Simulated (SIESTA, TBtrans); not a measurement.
# Green-function transport: 9 atomic layers of AlAs(001), As-terminated, between Pt(100) leads (relaxed at zero bias, lead layers held), part 2 of 3

A study of how the conductance of 9 atomic layers of AlAs(001), As-terminated, between Pt(100) leads (relaxed at zero bias, lead layers held) changes with the level of theory. The current runs along the third cell vector; the first and last atoms are layers of the leads.

SIESTA 5.4.2 and TBtrans 5.4.2; PBE, numerical atomic orbitals (DZP), PseudoDojo norm-conserving files converted to PSML; other levels are named step by step (the session's first sound run).

So far. Step 2 (Relaxing the channel): The path lists 4 of the run's 5 geometries; the energy of the last one is missing from the table. From the first geometry to the last the energy changes by -0.228 eV. Step 3 (The electrode): SIESTA lists orbital radii in bohr. The longest on the lead's atoms, 6.39 bohr, is 3.38 Å, so two such orbitals overlap up to 6.77 Å; the nearest atoms of layers two apart are 10.12 Å apart. The projectors of the pseudopotentials let the Hamiltonian reach a little farther than the overlap.

## 4. The junction at zero bias, case PBE, DZP, periodic

This step: PBE, numerical atomic orbitals (DZP), PseudoDojo norm-conserving files converted to PSML; periodic run of the junction (SIESTA 5.4.2).

System of this step: 9 atomic layers of AlAs(001), As-terminated, between Pt(100) leads as built, then relaxed. The cell holds 35 atoms: 26 Pt, 5 As and 4 Al. Cell: a = 3.970 Å, b = 3.970 Å, c = 38.939 Å, α = 90.0°, β = 90.0°, γ = 90.0°. Regions: left electrode layer, 8 atoms (8 Pt); scattering region, 19 atoms (10 Pt, 5 As and 4 Al); right electrode layer, 8 atoms (8 Pt). The structure's axis is c.

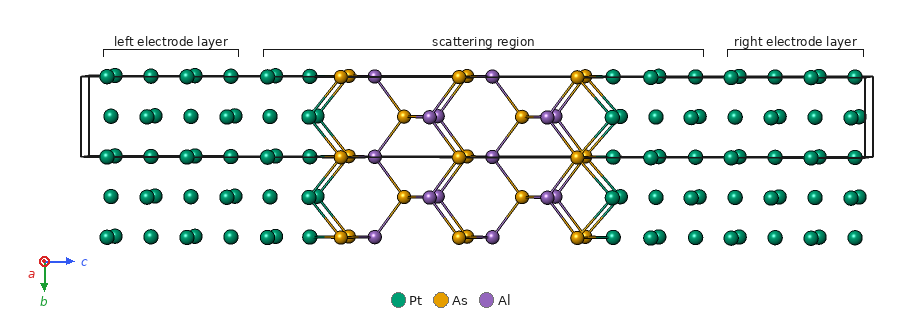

The cell of this step (platinum teal, arsenic orange, aluminium purple). 1×2×1 cells are drawn. Some periodic images of atoms are drawn too.

The junction runs as a periodic cell, and its Hamiltonian is saved for the transmission.

DEV.fdf

```
SystemLabel DEV
NumberOfAtoms 35
NumberOfSpecies 3
%block ChemicalSpeciesLabel
  1 78 Pt
  2 33 As
  3 13 Al
%endblock ChemicalSpeciesLabel
LatticeConstant 1.0 Ang
%block LatticeVectors
  3.970000 0.000000 0.000000
  0.000000 3.970000 0.000000
  0.000000 0.000000 38.938639
%endblock LatticeVectors
AtomicCoordinatesFormat Ang
%block AtomicCoordinatesAndAtomicSpecies
  0.000000 0.000000 0.992500 1
  1.985000 1.985000 0.992500 1
  1.985000 0.000000 2.977500 1
  0.000000 1.985000 2.977500 1
  0.000000 0.000000 4.962500 1
  1.985000 1.985000 4.962500 1
  1.985000 0.000000 6.947500 1
  0.000000 1.985000 6.947500 1
  0.000000 -0.000000 8.964557 1
  1.985000 1.985000 8.893621 1
  1.985000 -0.000000 10.868042 1
  -0.000000 1.985000 11.021324 1
  0.000000 0.000000 12.604684 2
  1.985000 -0.000000 14.092066 3
  1.985000 1.985000 15.548335 2
  0.000000 1.985000 17.016865 3
  0.000000 0.000000 18.477918 2
  1.985000 -0.000000 19.938008 3
  1.985000 1.985000 21.407454 2
  0.000000 1.985000 22.862725 3
  0.000000 0.000000 24.350144 2
  1.985000 0.000000 25.934419 1
  0.000000 1.985000 26.088553 1
  0.000000 0.000000 27.998945 1
  1.985000 1.985000 28.059533 1
  1.985000 -0.000000 30.027005 1
  -0.000000 1.985000 30.003014 1
  0.000000 0.000000 31.991139 1
  1.985000 1.985000 31.991139 1
  1.985000 0.000000 33.976139 1
  0.000000 1.985000 33.976139 1
  0.000000 0.000000 35.961139 1
  1.985000 1.985000 35.961139 1
  1.985000 0.000000 37.946139 1
  0.000000 1.985000 37.946139 1
%endblock AtomicCoordinatesAndAtomicSpecies
XC.Functional GGA
XC.Authors PBE
PAO.BasisSize DZP
PAO.EnergyShift 0.01 Ry
PAO.SplitNorm 0.15
Mesh.Cutoff 300 Ry
ElectronicTemperature 300 K
Spin non-polarized
MaxSCFIterations 200
SCF.MustConverge true
SCF.DM.Tolerance 0.0001
SCF.H.Tolerance 0.001 eV
SCF.Mixer.Method Pulay
SCF.Mixer.Weight 0.05
SCF.Mixer.History 10
WriteMullikenPop 1
%block kgrid.MonkhorstPack
  8 0 0 0.0
  0 8 0 0.0
  0 0 2 0.0
%endblock kgrid.MonkhorstPack
%block TS.Elecs
  Left
  Right
%endblock TS.Elecs
%block TS.Elec.Left
  HS ELEC.TSHS
  DM-init bulk
  chemical-potential Left
  semi-inf-direction -A3
  electrode-position 1
  bulk true
  Eta 0.0001 eV
  Out-of-core false
  tbt.Out-of-core false
%endblock TS.Elec.Left
%block TS.Elec.Right
  HS ELEC.TSHS
  DM-init bulk
  chemical-potential Right
  semi-inf-direction +A3
  electrode-position end -1
  bulk true
  Eta 0.0001 eV
  Out-of-core false
  tbt.Out-of-core false
%endblock TS.Elec.Right
%block TS.ChemPots
  Left
  Right
%endblock TS.ChemPots
%block TS.ChemPot.Left
  mu V/2
  contour.eq
    begin
      C-Left
      T-Left
    end
%endblock TS.ChemPot.Left
%block TS.Contour.C-Left
  part circle
  from -120.0 eV + V/2 to -10 kT + V/2
  points 40
  method g-legendre
%endblock TS.Contour.C-Left
%block TS.Contour.T-Left
  part tail
  from prev to inf
  points 10
  method g-fermi
%endblock TS.Contour.T-Left
%block TS.ChemPot.Right
  mu -V/2
  contour.eq
    begin
      C-Right
      T-Right
    end
%endblock TS.ChemPot.Right
%block TS.Contour.C-Right
  part circle
  from -120.0 eV - V/2 to -10 kT - V/2
  points 40
  method g-legendre
%endblock TS.Contour.C-Right
%block TS.Contour.T-Right
  part tail
  from prev to inf
  points 10
  method g-fermi
%endblock TS.Contour.T-Right
TS.Elecs.Neglect.Principal true
TS.Contours.Eq.Pole 2.5 eV
%block TS.Contours.nEq
  neq
%endblock TS.Contours.nEq
%block TS.Contour.nEq.neq
  part line
  from -|V|/2 - 5 kT to |V|/2 + 5 kT
  delta 0.02 eV
  method mid-rule
%endblock TS.Contour.nEq.neq
Diag.ParallelOverK true
SaveElectrostaticPotential true
DM.UseSaveDM true
SolutionMethod diagon
TS.HS.Save true
```

On the command line:

```
$ OMP_NUM_THREADS=1 mpirun -n 4 siesta DEV.fdf > periodic.scf0.out
```

The program printed:

```text
[set-up: chosen lines alone; mixer, timer, moment and ruler lines and repeats of a warning are left out throughout]
                           *  WELCOME TO SIESTA  *
reinit: Reading from file DEV.fdf
reinit: System Label: DEV
Semicore shell(s) with  8 electrons included in the valence for Pt
Semicore shell(s) with 10 electrons included in the valence for As
# WARNING: This information might be incomplete!
siesta: System type = bulk
initatomlists: Number of atoms, orbitals, and projectors:     35   636   994
redata: Spin configuration                          = none
redata: Mesh Cutoff                                 =   300.0000 Ry
redata: Max. number of SCF Iter                     =      200
Total number of electrons:   555.000000
siesta: k-grid: Number of k-points = 77
Attempting to read DM from file... Failed...
InitMesh: MESH = 48 x 48 x 432 = 995328
InitMesh: Mesh cutoff (required, used) =   300.000   340.179 Ry
[...]
iscf     Eharris(eV)        E_KS(eV)     FreeEng(eV)     dDmax    Ef(eV) dHmax(eV)
   scf:    1   -93559.899624  -102553.611088  -102553.696602  1.011523  0.076458468.419762
   scf:    2   275939.023808     7306.496429     7306.470473 34.206082 -2.799188**********
   scf:    3  -110662.504028  -104514.567896  -104514.619695 34.343397 -1.634754313.243742
   scf:    4  -104677.055842  -106185.108911  -106185.196375  0.745584 -1.563492218.711504
   scf:    5  -106191.312821  -106571.190519  -106571.275454  0.330490 -1.509355145.417947
   scf:    6  -107003.351326  -106993.034240  -106993.118226  0.215889 -1.484474 26.239193
   scf:    7  -107017.912876  -107008.852304  -107008.941476  0.071641 -1.531085 15.022049
   scf:    8  -107009.020072  -107013.831693  -107013.924355  0.081365 -1.610820 13.814226
   scf:    9  -107033.093140  -107027.875126  -107027.974474  0.132344 -1.814196  9.431580
   scf:   10  -106896.655231  -106990.063438  -106990.164477  0.239173 -2.431502 48.637711
   scf:   11  -106750.866748  -106979.002319  -106979.113252  0.136835 -2.370316 60.395717
   scf:   12  -106752.834295  -106986.333335  -106986.439882  0.158659 -2.497866 58.431051
   scf:   13  -106888.410272  -107017.970638  -107018.080127  0.186342 -2.493826 41.403971
   scf:   14  -107017.326802  -107041.230183  -107041.339656  0.080921 -2.539969 13.141728
   scf:   15  -107043.007885  -107044.281654  -107044.390984  0.024962 -2.565189  2.662493
   scf:   16  -107044.442488  -107044.403630  -107044.513687  0.006273 -2.579958  1.312358
   scf:   17  -107044.430106  -107044.432547  -107044.542802  0.003203 -2.590209  0.394998
   scf:   18  -107044.431519  -107044.432888  -107044.543248  0.001629 -2.593929  0.427323
   scf:   19  -107044.434247  -107044.434808  -107044.545213  0.001260 -2.594550  0.208112
   scf:   20  -107044.433051  -107044.434798  -107044.545309  0.000907 -2.596995  0.230144
   scf:   21  -107044.436956  -107044.436582  -107044.547180  0.001411 -2.597889  0.127888
   scf:   22  -107044.435104  -107044.436805  -107044.547553  0.002104 -2.596356  0.177699
   scf:   23  -107044.437449  -107044.437402  -107044.548191  0.000630 -2.598072  0.114956
   scf:   24  -107044.437377  -107044.437432  -107044.548318  0.000625 -2.597922  0.074456
   scf:   25  -107044.437349  -107044.437409  -107044.548371  0.000400 -2.598817  0.079802
   scf:   26  -107044.437267  -107044.437364  -107044.548450  0.000573 -2.600165  0.036387
   scf:   27  -107044.437286  -107044.437339  -107044.548501  0.000552 -2.601943  0.012974
   scf:   28  -107044.437311  -107044.437332  -107044.548503  0.000096 -2.602252  0.016520
   scf:   29  -107044.437316  -107044.437326  -107044.548505  0.000049 -2.602367  0.017423
   scf:   30  -107044.437322  -107044.437328  -107044.548517  0.000156 -2.602858  0.009087
   scf:   31  -107044.437315  -107044.437322  -107044.548520  0.000100 -2.603137  0.007275
   scf:   32  -107044.437330  -107044.437327  -107044.548523  0.000053 -2.603152  0.004042
   scf:   33  -107044.437326  -107044.437327  -107044.548525  0.000073 -2.603242  0.002543
   scf:   34  -107044.437327  -107044.437327  -107044.548526  0.000054 -2.603311  0.001431
   scf:   35  -107044.437322  -107044.437325  -107044.548526  0.000019 -2.603362  0.001857
   scf:   36  -107044.437328  -107044.437326  -107044.548527  0.000024 -2.603357  0.001244
   scf:   37  -107044.437327  -107044.437327  -107044.548527  0.000025 -2.603363  0.001125
   scf:   38  -107044.437328  -107044.437327  -107044.548527  0.000018 -2.603358  0.000844
SCF Convergence by DM+H criterion
max |DM_out - DM_in|         :     0.0000177933
max |H_out - H_in|      (eV) :     0.0008444206
SCF cycle converged after 38 iterations
[...]
siesta: E_KS(eV) =          -107044.4373
[...]
Max    0.254677    constrained
[...]
siesta: Final energy (eV):
siesta:  Band Struct. =  -17664.290871
siesta:       Kinetic =   36819.136170
siesta:       Hartree =  214855.170769
siesta:         Edftu =       0.000000
siesta:       Eso     =       0.000000
siesta:    Ext. field =       0.000000
siesta:         Exch. =  -18956.627124
siesta:         Corr. =   -1200.802569
siesta:     Bulk bias =       0.000000
siesta:   Exch.-corr. =  -20157.429693
siesta:  Ion-electron = -469842.992195
siesta:       Ion-ion =  131281.677622
siesta:       Ekinion =       0.000000
siesta: D3 dispersion =       0.000000
siesta:         Total = -107044.437327
siesta:         Fermi =      -2.603358
[...]
WARNING: BASIS_ENTHALPY and BASIS_HARRIS_ENTHALPY files are deprecated. They will be removed in future releases.
[...]
Job completed
Job completed
```

Wall time 24 min (4 MPI ranks of Arm Neoverse V1, shared host); peak memory 1.6 GiB.

This step gave:

| Quantity | Value |
| --- | --- |
| free energy | -107044.5485 eV |
| Fermi energy | -2.603 eV |
| orbitals | 636 |
| lead step | 0.003534 eV |

This run is periodic; the leads' self-energies come in only at the next step. Counted from each run's Fermi level, the end layer's on-site energies lie 0.0035 eV from those of the bulk electrode, a small step on average.

## 5. T(E) at 0 V, case PBE, DZP, periodic

This step: PBE, numerical atomic orbitals (DZP), PseudoDojo norm-conserving files converted to PSML; Hamiltonian of the periodic cell between leads' self-energies (TBtrans 5.4.2).

T(E) comes from the Green function of the saved Hamiltonian with both leads attached, energy by energy.

TBT.fdf

```
TS.Voltage 0 eV
TBT.HS DEV.TSHS
%block TBT.k
  14 0 0 0.0
  0 14 0 0.0
  0 0 1 0.0
%endblock TBT.k
%block TBT.Contour.line
  from -1.02 eV to 1.02 eV
  delta 0.04 eV
  method mid-rule
%endblock TBT.Contour.line
TBT.T.Bulk true
TBT.DOS.Gf true
TBT.T.Eig 0
TBT.Elecs.Eta 0.0001 eV
%include DEV.fdf
```

On the command line:

```
$ OMP_NUM_THREADS=1 mpirun -n 4 tbtrans TBT.fdf > periodic.tbt0.out
```

The program printed:

```text
[set-up: chosen lines alone; mixer, timer, moment and ruler lines and repeats of a warning are left out throughout]
                           *  WELCOME TO TBtrans  *
reinit: Reading from file TBT.fdf
reinit: System Label: DEV
tbt: Number of transport k-points = 100
tbt: Electronic temperature (reference)             =  300.0000 K
tbt: No applied bias
tbt:           >> Electrodes <<
tbt: >> Left
tbt:   Chemical shift                               =    0.000000 eV
tbt:   Electronic temperature                       =  300.000000 K
tbt:   Electrode self-energy imaginary Eta          =  0.1000E-03 eV
tbt: >> Right
tbt:   Chemical shift                               =    0.000000 eV
tbt:   Electronic temperature                       =  300.000000 K
tbt:   Electrode self-energy imaginary Eta          =  0.1000E-03 eV
ts:              >> TBtrans contour <<
 Left principal cell is perfect!
 Right principal cell is perfect!
Region (19): [A]-device
  [ 9 -- 27 ]
  [ 1 -- 8 ]
  [ 9 -- 14 ]
  [ 28 -- 35 ]
  [ 21 -- 27 ]
Region (4): [TRI] device region
tbt: [memory] sum of electrode and sparse: 14.118 MB
tbt: Estimated file size of DEV.TBT.nc: 12.442 MB
[...]
Currents (ensure entire Fermi function window):
Left -> Right, V [V] / I [A]:  0.00000     V /  0.00000     A
Left -> Right, V [V] / P [W]:  0.00000     V /  0.00000     W
```

Elapsed: 9.5 min, on 4 MPI ranks; peak memory 0.24 GiB.

Numbers from this step:

```
transmission at the Fermi level : 0.05409
open channels of the lead       : 4.118
conductance                     : 0.03654 G₀
conductance per area            : 1.80e13 S/m²
```

One spin. The transmission by energy, zero at the Fermi level:

```tsv
energy (eV)	transmission
-1.000	0.0196
-0.880	0.0143
-0.760	0.0148
-0.640	0.0162
-0.520	0.0157
-0.400	0.0203
-0.280	0.0243
-0.160	0.0267
-0.120	0.0439
-0.040	0.0253
0.000	0.0541
0.040	0.0255
0.160	0.0407
0.280	0.0543
0.320	0.0544
0.400	0.0373
0.520	0.0333
0.640	0.0527
0.760	0.0685
0.840	0.0842
0.880	0.0840
1.000	0.0840
```

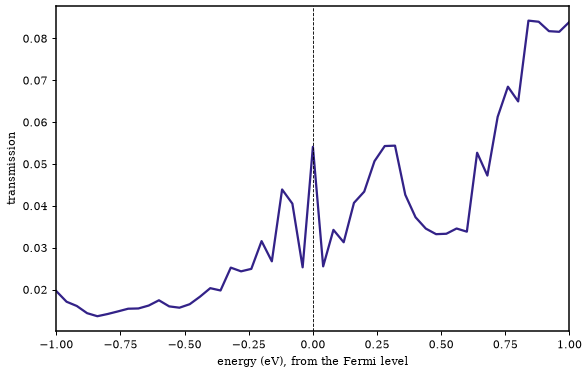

Transmission, plotted against energy.

At the mean Fermi level; k in fractions of b1, b2. Transmission by k, the first 40 of 100 rows:

```tsv
k1	k2	weight	t
-0.4286	0	0.0102	0.04758
-0.3571	0	0.0102	0.04971
-0.2857	0	0.0102	0.03424
-0.2143	0	0.0102	0.02617
-0.1429	0	0.0102	0.08836
-0.07143	0	0.0102	0.09522
0	0	0.005102	0.0893
0.5	0	0.005102	0.0447
-0.4286	0.07143	0.0102	0.04576
-0.3571	0.07143	0.0102	0.05695
-0.2857	0.07143	0.0102	0.02904
-0.2143	0.07143	0.0102	0.02601
-0.1429	0.07143	0.0102	0.8348
-0.07143	0.07143	0.0102	0.02117
0	0.07143	0.0102	0.08454
0.07143	0.07143	0.0102	0.02117
0.1429	0.07143	0.0102	0.8348
0.2143	0.07143	0.0102	0.02601
0.2857	0.07143	0.0102	0.02904
0.3571	0.07143	0.0102	0.05695
0.4286	0.07143	0.0102	0.04576
0.5	0.07143	0.0102	0.03339
-0.4286	0.1429	0.0102	0.009084
-0.3571	0.1429	0.0102	0.005313
-0.2857	0.1429	0.0102	0.01426
-0.2143	0.1429	0.0102	0.007719
-0.1429	0.1429	0.0102	0.03627
-0.07143	0.1429	0.0102	0.7831
0	0.1429	0.0102	0.07853
0.07143	0.1429	0.0102	0.7831
0.1429	0.1429	0.0102	0.03627
0.2143	0.1429	0.0102	0.007719
0.2857	0.1429	0.0102	0.01426
0.3571	0.1429	0.0102	0.005313
0.4286	0.1429	0.0102	0.009084
0.5	0.1429	0.0102	0.004976
-0.4286	0.2143	0.0102	4.80e-4
-0.3571	0.2143	0.0102	4.41e-4
-0.2857	0.2143	0.0102	0.006982
-0.2143	0.2143	0.0102	0.01054
```

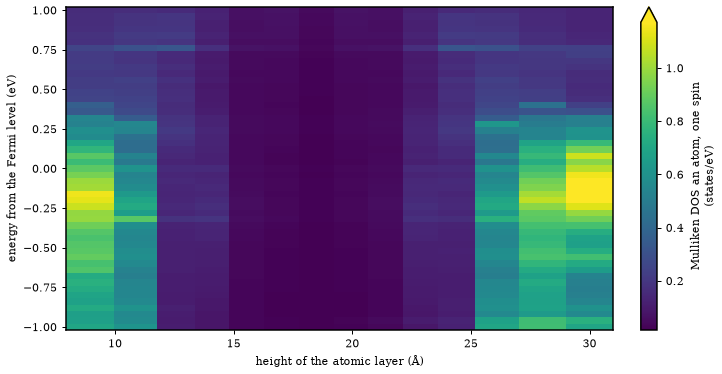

Mulliken DOS an atom, one spin over height of the atomic layer and energy from the Fermi level.

One spin. Open channels of the lead against energy, zero at the Fermi level:

```tsv
energy (eV)	open channels of the lead
-1.000	3.94
-0.800	3.92
-0.600	4.26
-0.400	4.26
-0.200	5.02
0.000	4.12
0.200	2.47
0.400	1.86
0.600	1.62
0.800	1.70
1.000	1.70
```

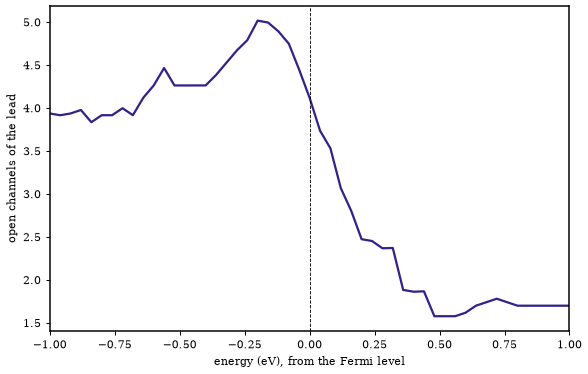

Open channels of the lead against energy.

One spin; device region. The density of states, device by energy, zero at the Fermi level; read off at these points:

```tsv
energy (eV)	density of states, device (states/eV)
-1.000	7.56
-0.880	6.92
-0.760	6.57
-0.640	7.09
-0.520	7.77
-0.400	7.64
-0.280	9.10
-0.200	10.7
-0.160	10.1
-0.040	8.75
0.000	8.69
0.040	7.57
0.080	8.36
0.160	6.84
0.280	6.27
0.400	3.78
0.520	2.71
0.640	2.76
0.760	3.94
0.880	2.57
1.000	2.35
```

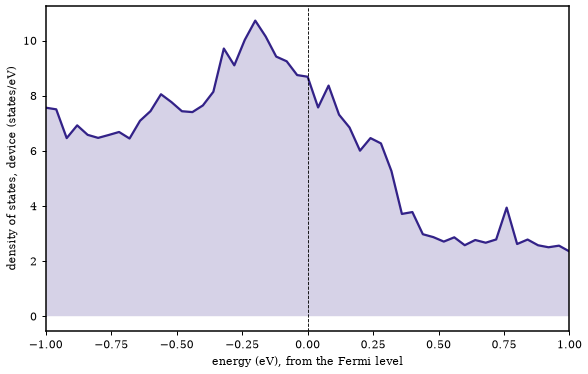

Density of states, device, plotted against energy.

The conductance is 0.0365 G0. That is a thermal mean; T at the Fermi level itself gives 0.0541 G0, and T(E) is not smooth near it. By hand: With G0 = 2e²/h = 77.48 µS, G = 0.0365 × 77.48 µS = 2.83 µS, a resistance of 353 kΩ a cell. Per area that is a resistance of 0.0557 Ω µm². The largest transmission lies at k = (-0.14, 0.07), 0.83.

(Continued in part 3 of 3.)

[Logs are printed without paths, hosts, clocks, repeated set-up lines and the standing remarks that a program may print on its own settings, such as how far it seeks lower states.]

[Hosts, paths, dates, database ids (printed as entryN), source tags and the programs' standing remarks are cut or masked in the printed files.]

[The hand estimate by Mott's formula is printed only where it lies within 25 % of the full integral.]
